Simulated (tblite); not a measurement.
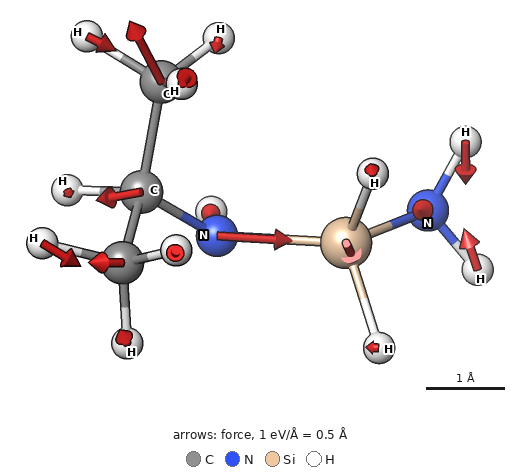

Starting geometry of C3H12N2Si with the computed forces as red arrows. The picture is a ball-and-stick view, seen at a tilt.

Level of theory: GFN2-xTB geometry optimisation, gas phase in tblite. 

Is this structure relaxed? If not, where do the atoms go?

Answer. It isn't relaxed: the largest force vector, on a C atom, is 2.33 eV/Å. The final displacements have little in common with the starting forces (cosine between the two patterns 0.24). Over 93 geometry steps the energy falls by 61.4 kJ/mol. An H atom moves most after the best rigid fit: 0.93 Å. By element the largest moves are H 0.93 Å, N 0.40 Å, C 0.26 Å, Si 0.13 Å. Among the contacts that change: N–Si 1.796 → 1.727 Å, N–Si 1.763 → 1.714 Å, C–H 1.131 → 1.087 Å, C–C 1.501 → 1.533 Å. Bond angles that change, for instance: Si–N–H 106.3° → 118.2°, C–N–Si 117.2° → 126.5°, C–C–H 116.7° → 110.4°. Among other motions, groups turn about N–Si by about 55°, C–C by about 40°. Cost: 0.97 s on 1 thread of Arm Neoverse N1, with other jobs on the host.
